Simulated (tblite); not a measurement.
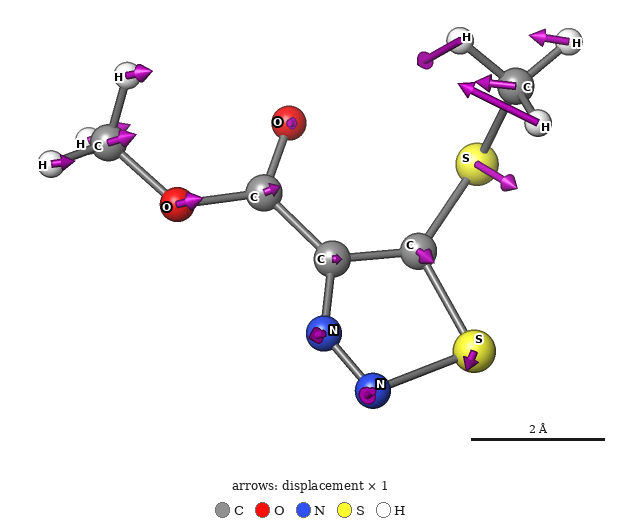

A relaxation of C5H6N2O2S2. The starting structure is drawn; purple arrows show the displacements, at their true length. The two geometries are superimposed by the best rigid fit.

A ball-and-stick model, seen at a tilt.

These are results of tblite, GFN2-xTB geometry optimisation, gas phase, not measurements. 

Which element moves most?

Answer. Hydrogen: up to 1.36 Å, against 0.98 Å for sulfur.

What did the optimiser do to the structure, and how much energy did it gain?

Answer. An H atom moves most after the best rigid fit: 1.36 Å. By element the largest moves are H 1.36 Å, S 0.98 Å, C 0.64 Å, O 0.47 Å, N 0.47 Å. Some distances before and after: N–S 1.760 → 1.668 Å, C–S 1.821 → 1.731 Å, N–N 1.171 → 1.245 Å, C–S 1.796 → 1.727 Å. Among the angles between lasting bonds that change: C–N–N 134.2° → 116.4°, N–N–S 102.2° → 113.2°, O–C–C 121.8° → 111.0°. Groups turn about C–S by about 65°, C–C by about 20°, C–O by about 20°. After 137 geometry steps the energy has fallen by 1.769 eV.

The GFN2-xTB geometry optimisation behind this (17 atoms in its input) took 1.2 s of wall time on one thread of Intel Xeon 6975P-C, with a peak memory of 0.18 GiB. The host was shared, so the time is rough.
